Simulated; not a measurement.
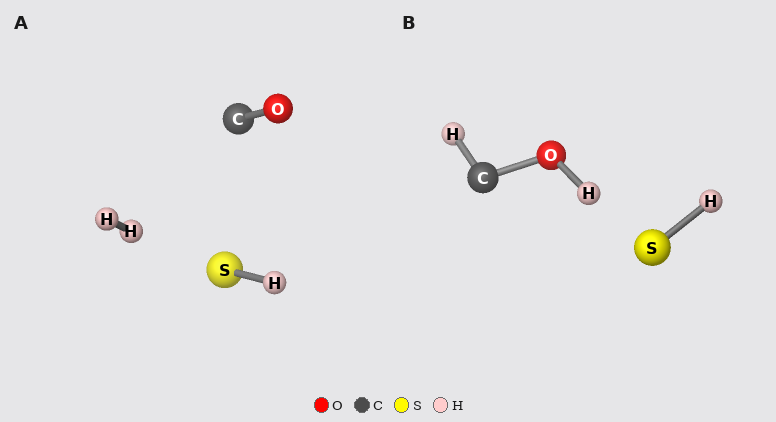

2 stationary structures of one formula. Charge −1, singlet. Geometries: PBE-D4/def2-SVPD. Electronic energies: PBE-D4/def2-SVPD, without zero-point energy. No frequency run is at hand to confirm each as a minimum.

### Rank them by energy, lowest first.

A is lowest (C1); B lies 18.8 kcal/mol above it (Cs).

Timing: of two timed runs behind this (inputs of 6 atoms), the shorter needed 21 s of wall time and the longer 67 s, on 2 threads of Arm Neoverse V2. The hosts were shared, and the program was a development build.
